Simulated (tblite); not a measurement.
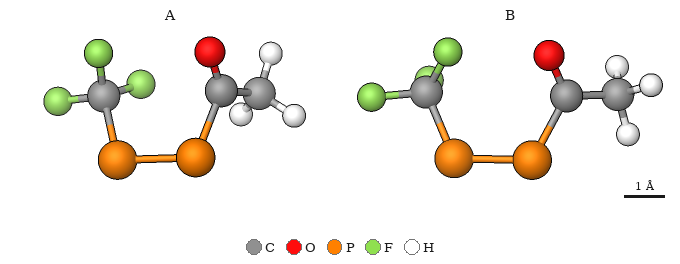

Two geometries of C$_{3}$H$_{3}$F$_{3}$OP$_{2}$, drawn at one scale. One is the start of a relaxation, the other its converged end. A ball-and-stick model, seen face on.

Theory: tblite 0.8.0, GFN2-xTB geometry optimisation, gas phase. 

Question: Which geometry has the lower energy?

Answer: Structure A is the relaxed one. After 130 geometry steps the energy has fallen by 0.705 eV. The largest move after the best rigid fit is that of an H atom, 1.44 Å. By element the largest moves are H 1.44 Å, F 1.38 Å, P 0.66 Å, C 0.51 Å, O 0.30 Å. Near-neighbour distances that change, for instance: C–F 1.409 → 1.340 Å, C–P 1.852 → 1.916 Å, C–P 1.837 → 1.895 Å, C–F 1.371 → 1.334 Å. Bond angles that change, for instance: C–P–P 115.7° → 106.5°, C–C–O 120.4° → 126.7°, P–C–F 104.2° → 108.9°. Among other motions, groups turn about C–C by about 50°, C–P by about 40°, C–P by about 25°. The run took 0.76 s on 1 thread of Arm Neoverse V2 (shared host).
